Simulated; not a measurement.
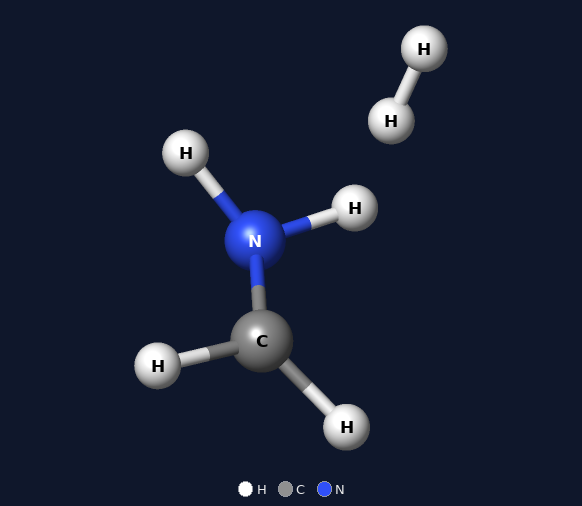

The species is neutral and a spin doublet. Harmonic vibrations computed with UKS PBE0-D4/def2-TZVP at a stationary point of the same level.

Minimum or transition state?

A minimum: no imaginary frequency, and the lowest mode lies at 38 cm⁻¹.

List the wavenumbers.

18 modes: 38, 63, 154, 302, 336, 453, 605, 680, 938, 1252, 1325, 1479, 1653, 3167, 3279, 3571, 3674, 4339 cm⁻¹.

Time and hardware: the PBE0-D4/def2-TZVP vibrational analysis behind this (8 atoms in its input) took 32 s (wall time) on 2 threads of Arm Neoverse V2. The host was shared, and the program was a development build.
